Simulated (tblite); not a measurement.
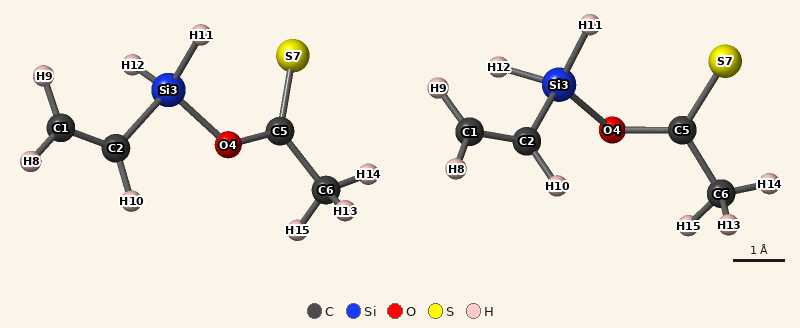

Two geometries of C4H8OSSi, drawn at one scale. One is the start of a relaxation, the other its converged end. Style: ball-and-stick. Shown at a tilt.

Method: GFN2-xTB geometry optimisation, gas phase (tblite). 

> Which of the two is the end point?

The left one is the relaxed one. The energy falls by 51.2 kJ/mol in 148 geometry steps. The largest move after the best rigid fit is that of S7, 1.28 Å. By element the largest moves are S 1.28 Å, O 0.92 Å, H 0.67 Å, Si 0.34 Å, C 0.25 Å. Near-neighbour distances that change, for instance: Si3–S7 3.332 → 3.162 Å, O4–C5 1.377 → 1.310 Å, Si3–O4 1.721 → 1.664 Å, C2–Si3 1.839 → 1.875 Å. Bond angles that change, for instance: C2–Si3–O4 109.3° → 99.3°, C2–Si3–H12 105.5° → 113.6°, H8–C1–H9 122.3° → 115.8°. Among other motions, groups turn about Si3–O4 by about 85°, C5–C6 by about 35°, O4–C5 by about 35°. Cost: 1.7 s on 1 thread of Arm Neoverse N1 (shared host).
